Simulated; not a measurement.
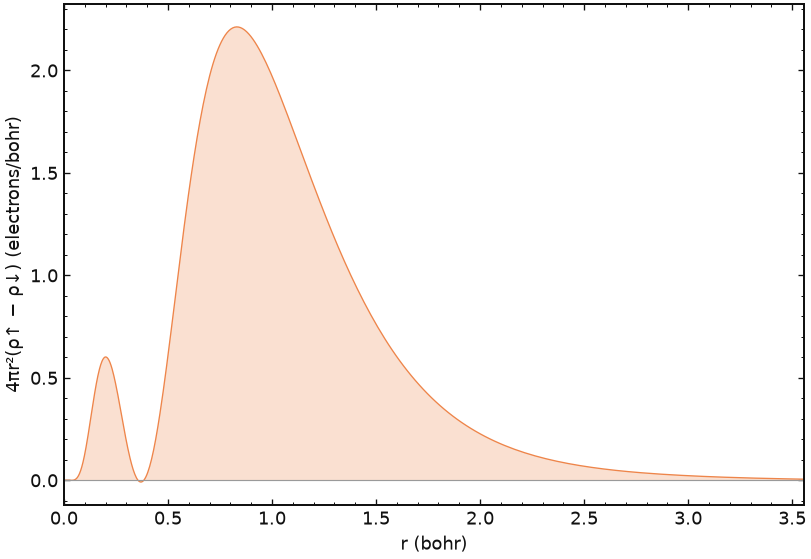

System: the neutral fermium atom, configuration [Rn] 5f12 7s2 (high spin). All numbers are computed, not measured: scalar-relativistic Kohn-Sham, PBE, spin-polarised, spherical densities, point nucleus (the in-house radial solver).

The plot shows the radial spin density.

Q: What does the plot show?

Answer: The curve integrates to 2 unpaired electrons, held by 5f (+2). Its largest value, 2.21 electrons/bohr, lies near r = 0.83 bohr. Regions of the opposite sign hold 0.011 electrons in all, from the polarisation of filled shells.

Cost: the run behind this needed 0.44 s on one thread (processor not recorded).
